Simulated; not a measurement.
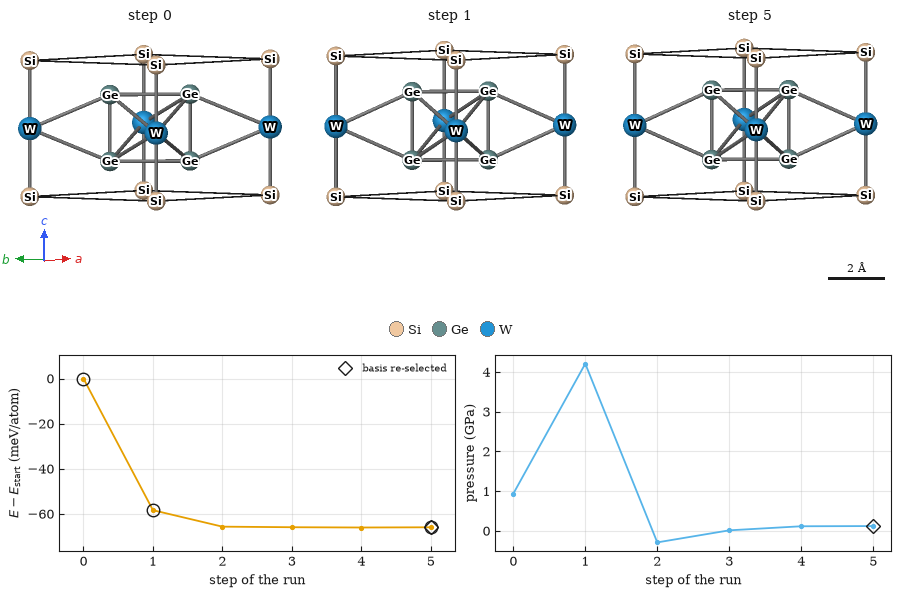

Frames of a relaxation of crystalline SiGe4W (a generated structure, set up in P6/mmm) (coarse preliminary run), marked on the history of the run. Style: ball-and-stick. Shown: the cell of the calculation, from a free direction.

Level of theory: DFT PBE, scalar-relativistic, plane waves, PAW. Settings: plane-wave cutoff 420 eV; k-point mesh 6 × 6 × 4; occupations gaussian; smearing width 0.1 eV; no spin polarisation; cell and atoms relaxed; force threshold 0.04 eV/Å; at most 70 steps.

### What happens along the run?

Over 4 accepted moves (5 points after the start) the energy falls by 65.9 meV per atom. The largest force component goes from 0.17 to 0.011 eV/Å. Pressure: 0.94 GPa at the start and 0.12 GPa at the end. At 1 point the geometry stayed and the basis and grid were re-selected for the new cell (energy shift of 0.1 meV per atom at most each time). The largest moves relative to the cell, 0.014 Å, are those of Ge atoms. Si and W stay in place. The drawn cell changes as follows: a = b 4.997 → 4.799 Å (−4.0 %), c 4.893 → 5.137 Å (+5.0 %); the volume changes by −3.2 %. Near-neighbour distances that change, for instance: Ge–Ge 2.490 → 2.641 Å, Si–W 2.446 → 2.568 Å, Ge–Ge 2.885 → 2.771 Å, Ge–Ge 2.403 → 2.496 Å. The space group stays P6/mmm (No. 191). Energy changes below include the shifts from bases selected anew. From step 0 to 1: volume −6.4 %, energy −58.4 meV per atom. From step 1 to 5: volume +3.4 %, energy −7.6 meV per atom.

Cost: the PBE cell relaxation behind this (6 atoms in its input) took 21 s on one thread of Intel Xeon Gold 6455B (Sapphire Rapids), with a peak memory of 0.47 GiB. Command: `dft run input.yaml --threads 1 --pin off --max-ram 2560MiB --backend cpu --events-out ev --progress --plain --runs-dir out`. The host was shared, so the time is rough. The program was a development build.
